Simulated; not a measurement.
# Li, 54 atoms: molecular dynamics on a GPU

Aim: a short trajectory of Li in a cell of 54 atoms, and what it costs in time.

Program: development build. Level of theory: DFT, PBE, PAW, task md. These are calculated values, not measurements.

### Step 1. The system as given

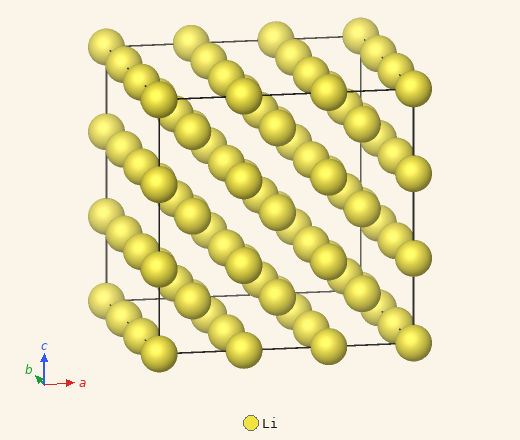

The cell, seen slightly off an axis (lithium yellow).

It holds 54 Li; a = 10.320 Å, b = 10.320 Å, c = 10.320 Å, α = 90.00°, β = 90.00°, γ = 90.00°; 20.35 Å³ an atom; space group Im-3m.

### Step 2. The run

input.yaml reads:

```yaml
crystal:
  lattice:
    - [10.32, 0, 0]
    - [0, 10.32, 0]
    - [0, 0, 10.32]
  atoms:
    - { symbol: Li, position: [0.0, 0.0, 0.0] }
    - { symbol: Li, position: [0.166666667, 0.166666667, 0.166666667] }
    - { symbol: Li, position: [0.0, 0.0, 0.333333333] }
    - { symbol: Li, position: [0.166666667, 0.166666667, 0.5] }
    - { symbol: Li, position: [0.0, 0.0, 0.666666667] }
    - { symbol: Li, position: [0.166666667, 0.166666667, 0.833333333] }
    - { symbol: Li, position: [0.0, 0.333333333, 0.0] }
    - { symbol: Li, position: [0.166666667, 0.5, 0.166666667] }
    - { symbol: Li, position: [0.0, 0.333333333, 0.333333333] }
    - { symbol: Li, position: [0.166666667, 0.5, 0.5] }
    - { symbol: Li, position: [0.0, 0.333333333, 0.666666667] }
    - { symbol: Li, position: [0.166666667, 0.5, 0.833333333] }
    - { symbol: Li, position: [0.0, 0.666666667, 0.0] }
    - { symbol: Li, position: [0.166666667, 0.833333333, 0.166666667] }
    - { symbol: Li, position: [0.0, 0.666666667, 0.333333333] }
    - { symbol: Li, position: [0.166666667, 0.833333333, 0.5] }
    - { symbol: Li, position: [0.0, 0.666666667, 0.666666667] }
    - { symbol: Li, position: [0.166666667, 0.833333333, 0.833333333] }
    - { symbol: Li, position: [0.333333333, 0.0, 0.0] }
    - { symbol: Li, position: [0.5, 0.166666667, 0.166666667] }
    - { symbol: Li, position: [0.333333333, 0.0, 0.333333333] }
    - { symbol: Li, position: [0.5, 0.166666667, 0.5] }
    - { symbol: Li, position: [0.333333333, 0.0, 0.666666667] }
    - { symbol: Li, position: [0.5, 0.166666667, 0.833333333] }
    - { symbol: Li, position: [0.333333333, 0.333333333, 0.0] }
    - { symbol: Li, position: [0.5, 0.5, 0.166666667] }
    - { symbol: Li, position: [0.333333333, 0.333333333, 0.333333333] }
    - { symbol: Li, position: [0.5, 0.5, 0.5] }
    - { symbol: Li, position: [0.333333333, 0.333333333, 0.666666667] }
    - { symbol: Li, position: [0.5, 0.5, 0.833333333] }
    - { symbol: Li, position: [0.333333333, 0.666666667, 0.0] }
    - { symbol: Li, position: [0.5, 0.833333333, 0.166666667] }
    - { symbol: Li, position: [0.333333333, 0.666666667, 0.333333333] }
    - { symbol: Li, position: [0.5, 0.833333333, 0.5] }
    - { symbol: Li, position: [0.333333333, 0.666666667, 0.666666667] }
    - { symbol: Li, position: [0.5, 0.833333333, 0.833333333] }
    - { symbol: Li, position: [0.666666667, 0.0, 0.0] }
    - { symbol: Li, position: [0.833333333, 0.166666667, 0.166666667] }
    - { symbol: Li, position: [0.666666667, 0.0, 0.333333333] }
    - { symbol: Li, position: [0.833333333, 0.166666667, 0.5] }
    - { symbol: Li, position: [0.666666667, 0.0, 0.666666667] }
    - { symbol: Li, position: [0.833333333, 0.166666667, 0.833333333] }
    - { symbol: Li, position: [0.666666667, 0.333333333, 0.0] }
    - { symbol: Li, position: [0.833333333, 0.5, 0.166666667] }
    - { symbol: Li, position: [0.666666667, 0.333333333, 0.333333333] }
    - { symbol: Li, position: [0.833333333, 0.5, 0.5] }
    - { symbol: Li, position: [0.666666667, 0.333333333, 0.666666667] }
    - { symbol: Li, position: [0.833333333, 0.5, 0.833333333] }
    - { symbol: Li, position: [0.666666667, 0.666666667, 0.0] }
    - { symbol: Li, position: [0.833333333, 0.833333333, 0.166666667] }
    - { symbol: Li, position: [0.666666667, 0.666666667, 0.333333333] }
    - { symbol: Li, position: [0.833333333, 0.833333333, 0.5] }
    - { symbol: Li, position: [0.666666667, 0.666666667, 0.666666667] }
    - { symbol: Li, position: [0.833333333, 0.833333333, 0.833333333] }
kpoints:
  mp_grid: { grid: [1, 1, 1] }
hamiltonian:
  xc: pbe
  pseudopotentials: { kind: paw, source: jth }
magnetization:
  spin_polarized: false
scf:
  occupations: { method: fermi_dirac, width: "0.1 eV" }
output:
  forces: true
  stress: false
md:
  ensemble: nvt_langevin
  temperature: 400
  timestep: 1.0
  n_steps: 12
  seed: 7
  initial_velocities: maxwell_boltzmann
basis:
  ecutwfc: "550 eV"
```

Started as:

```sh
> dft run input.yaml --threads 11 --backend cuda --events-out ev
```

Output is read from the event file ev (JSON lines; wall_s counts from the launch). This is an excerpt: events on set-up of hardware, phases and memory, routine notices, empty fields, the tables of k points, levels and occupations and some bookkeeping fields are left out, and numbers are rounded. Long arrays show their count and first entries.

ev (excerpt; [...] marks lines left out):

```text
{"event":"deck_notice","wall_s":0.001,"data":{"kind":"symmetry_auto_disabled","severity":"warning","detail":"md: disabling space-group detection — thermal motion breaks the input geometry's symmetry, so the full k-mesh is solved, and no spatial operation symmetrises the density"}}
[... left out: 2 deck_notice ...]
{"event":"step_started","wall_s":0.001,"data":{"kind":"md"}}
{"event":"scf_started","wall_s":0.313,"data":{"index":0,"role":"production"}}
[...]
[... left out: 9 density_extrapolation, 9 scf_started, 9 setup, 55 scf_iter, 9 scf_done, 8 md_step ...]
[...]
{"event":"density_extrapolation","wall_s":17.545,"data":{"scheme":"transplant","delta_rho_rms_e_ang3":0.004157,"sad_shift_rms_e_ang3":0.02086,"n_densities":4,"n_orbital_sets":3}}
{"event":"scf_started","wall_s":17.547,"data":{"index":12,"role":"production"}}
[... left out: 1 setup, 8 scf_iter ...]
[...]
{"event":"nscf","wall_s":19.080,"data":{"n_k":1,"n_bands":135,"n_guard_bands":0,"n_alloc":1,"k_batch":1}}
[...]
{"event":"device_alloc_peak","wall_s":19.723,"data":{"alloc_peak_gib":[2.132841]}}
{"event":"step_finished","wall_s":19.723,"data":{"kind":"md"}}
```

Run time: 21 s. Hardware: 1 × NVIDIA GB300 Max-Q with 11 threads of Arm Neoverse V2 (Grace), shared host; peak host memory 1.6 GiB. Peak allocation on the GPU: 2.1 GiB.

### Step 3. Derived from the events

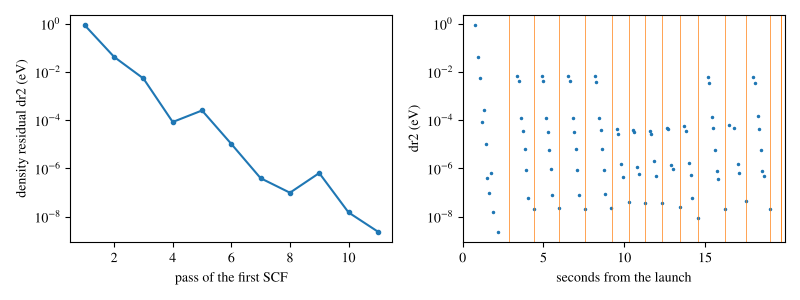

Density residual in the first SCF (left) and of all passes against time (right; orange lines mark finished steps).

Where the time went, from the events:

```tsv
stage	seconds	share (%)
start-up	0.31	2
first SCF	1.9	10
all after it	18	89
```

Steps of the run:

```tsv
time (fs)	T (K)	potential (meV/atom)	SCF passes
0.0	393	0.0	11
1.0	397	0.1	8
2.0	385	0.4	8
3.0	374	0.9	8
4.0	380	1.6	8
5.0	364	2.5	5
6.0	361	3.5	5
7.0	365	4.7	5
8.0	358	6.1	5
9.0	340	7.7	6
10.0	338	9.3	8
11.0	325	11.1	5
12.0	321	12.9	8
```

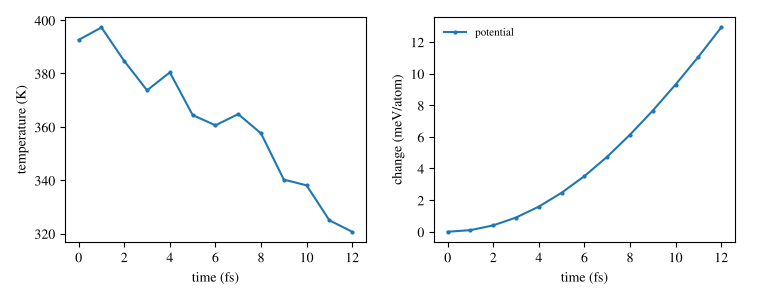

Temperature and energies against time.

### Step 4. Outcome

| quantity | value |
| --- | --- |
| time per pass of the first SCF | 0.17 s |
| free energy | -11055.4171 eV (-204.7299 eV/atom) |
| electrons solved for | 162 |
| SCF passes in all | 90 |
| largest force | 0.565 eV/Å |
| steps | 12 of 1.00 fs |
| temperature, first and last | 393, 321 K |
| time a step (median) | 1.4 s |
| wall time | 21 s (1 × NVIDIA GB300 Max-Q with 11 threads of Arm Neoverse V2 (Grace), shared host) |

In words: Of the time up to the last event, 89 % went to the work after the first SCF. A step took about 1.4 s, so a picosecond at this time step would take some 23 min. 12 fs are too few for averages. The k sampling stands for a supercell only 10 Å thick at its thinnest, so the values belong to these settings.
